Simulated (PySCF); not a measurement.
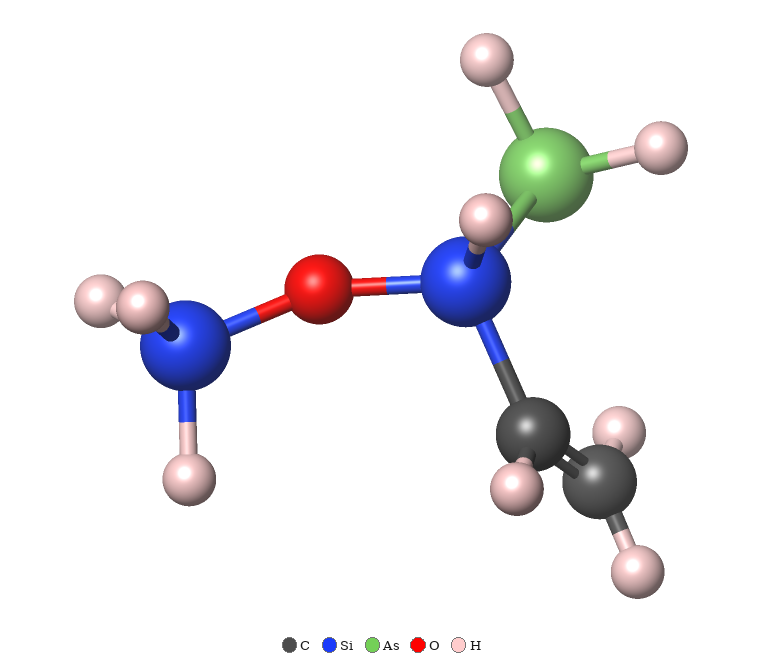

The computed structure is the end point of a PBE0-D3(BJ)/def2-SVP optimisation. No frequency run is at hand to confirm it as a minimum. Properties computed with ωB97X-D/def2-SVPD, gas phase (PySCF 2.14.0). Excitations: vertical, linear response.

Predict the main results.

The species is C2H9AsOSi2 (`C=C[Si@@H]([AsH2])O[SiH3]`).
- dipole moment: 1.17 D
- HOMO energy (Kohn–Sham orbital): −9.05 eV
- LUMO energy (Kohn–Sham orbital): 0.86 eV
- HOMO–LUMO gap: 9.92 eV
- mean static polarisability: 113.4 bohr³
- lowest vertical singlet excitation: 5.84 eV
- its oscillator strength: 0.005
- brightest of the 10 lowest singlets: 7.12 eV
- its oscillator strength: 0.39

The TDDFT wB97X-D/def2-SVPD run behind this (15 atoms in its input) took 3.4 min of wall time on one thread (processor not recorded).
